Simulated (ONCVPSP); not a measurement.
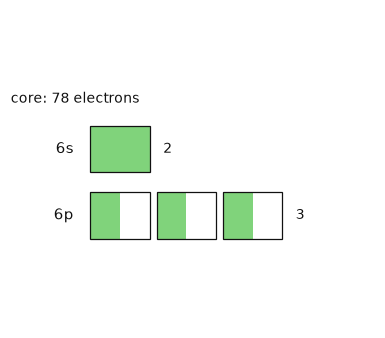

Fig. 1: The valence shells of the reference configuration: a box for each of the 2l + 1 orbitals, shaded by the share of the shell that is filled, with the electron count at the right. The shells are those of the unaltered input.

**Bi: pseudopotential generation**

Bismuth (Bi, Z = 83), core [Xe] 4f14 5d10, reference valence 6s2 6p3, valence charge 5. (This line and the method describe the unaltered input from which the odd one was made.) Level asked for: ONCV potential, PW91, scalar-relativistic, made with ONCVPSP 4.0.1.

**Input**
```
# ATOM AND REFERENCE CONFIGURATION
# atsym  z   nc   nv     iexc    psfile
  Bi 83.00   14    1  -109134      upf
#
#   n    l    f
    1    0    2.00
    2    0    2.00
    2    1    6.00
    3    0    2.00
    3    1    6.00
    3    2   10.00
    4    0    2.00
    4    1    6.00
    4    2   10.00
    4    3   14.00
    5    0    2.00
    5    1    6.00
    5    2   10.00
    6    0    2.00
    6    1    3.00
#
# PSEUDOPOTENTIAL AND OPTIMIZATION
# lmax
    1
#
#   l,   rc,      ep,       ncon, nbas, qcut
    0    2.00    0.00    4    8    3.30
    1    2.25    0.00    4    7    3.80
#
# LOCAL POTENTIAL
# lloc, lpopt,  rc(5),   dvloc0
    4    5    1.85    0.00
#
# VANDERBILT-KLEINMAN-BYLANDER PROJECTORs
# l, nproj, debl
    0    3    2.20
    1    1    3.00
#
# MODEL CORE CHARGE
# icmod, fcfact, rcfact
    4    0.50    0.00
#
# LOG DERIVATIVE ANALYSIS
# epsh1, epsh2, depsh
   -2.00    5.00    0.02
#
# OUTPUT GRID
# rlmax, drl
    6.00    0.01
#
# TEST CONFIGURATIONS
# ncnf
    4
# nvcnf
#   n    l    f
    2
    6    0    2.00
    6    1    2.00
#
    2
    6    0    2.00
    6    1    1.00
#
    2
    6    0    2.00
    6    1    0.00
#
    2
    6    0    0.00
    6    1    5.00
#
```

Run as:
```bash
oncvpsp.x < Bi.dat > Bi.out
```

**The program's output (extracts)**
```
ONCVPSP  (Optimized Norm-Conservinng Vanderbilt PSeudopotential)
scalar-relativistic version 4.0.1

ONCVPSP  (Optimized Norm-Conservinng Vanderbilt PSeudopotential)
scalar-relativistic version 4.0.1 03/01/2019

While it is not required under the terms of the GNU GPL, it is
suggested that you cite D. R. Hamann, Phys. Rev. B 88, 085117 (2013)
in any publication utilizing these pseudopotentials.

test_data: negative ion, test configuration   1
test_data: negative ion, test configuration   4
ERROR: test_data found   2 ERROR; stopping
```

**Outcome**

```tsv
quantity	value
outcome	refused by the program
hardware	1 CPU thread, shared host
```

**Diagnosis**

One thing in this input was made wrong on purpose: 1 shell moved into the core by nc and nv alone. The generator stopped with the message “test_data: negative ion, test configuration 1”. In words: the program takes no negative ions as test configurations.

The ONCVPSP run behind this lasted 0.01 s of wall time on one thread (processor not recorded).
